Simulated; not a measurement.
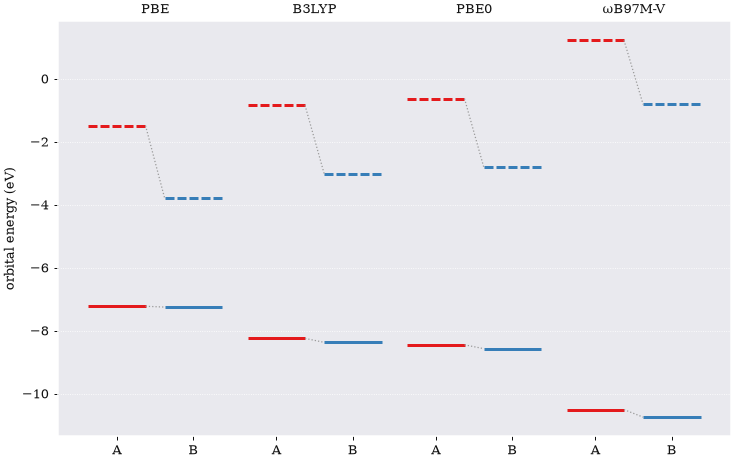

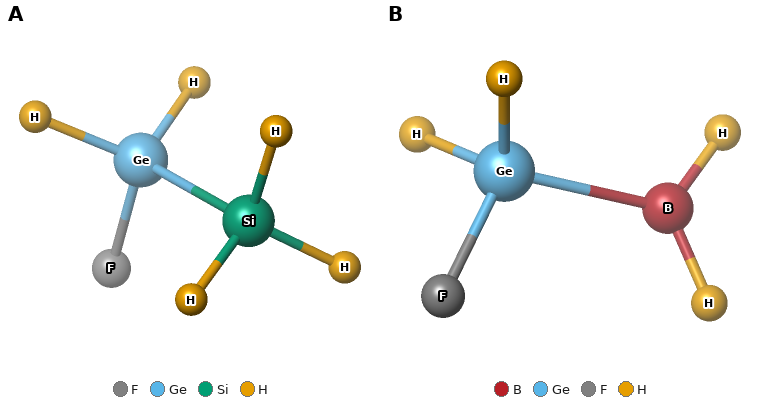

One change: A, GeSiH₅F (SMILES [F][GeH2][SiH3]), becomes B, BGeH₄F (SMILES [BH2][GeH2][F]). SiH₃ on Ge is replaced by BH₂. HOMO (solid) and LUMO (dashed) computed in def2-TZVPP at PBE0-D4/def2-TZVP geometries, both minima by their frequencies, gas phase. Empty levels above zero depend strongly on the basis.

What does the change do to HOMO and LUMO?

PBE: the HOMO falls by 0.03 eV, the LUMO falls by 2.31 eV, and the separation goes from 5.74 to 3.45 eV. B3LYP: the HOMO falls by 0.13 eV, the LUMO falls by 2.17 eV, and the separation goes from 7.40 to 5.36 eV. PBE0: the HOMO falls by 0.12 eV, the LUMO falls by 2.16 eV, and the separation goes from 7.82 to 5.78 eV. ωB97M-V: the HOMO falls by 0.24 eV, the LUMO falls by 2.04 eV, and the separation goes from 11.73 to 9.93 eV.

Do the functionals agree on the effect?

They agree on the direction for both levels; the HOMO shift lies between −0.24 and −0.03 eV and the LUMO shift between −2.31 and −2.04 eV, while the separations themselves differ by up to 6.5 eV between functionals.
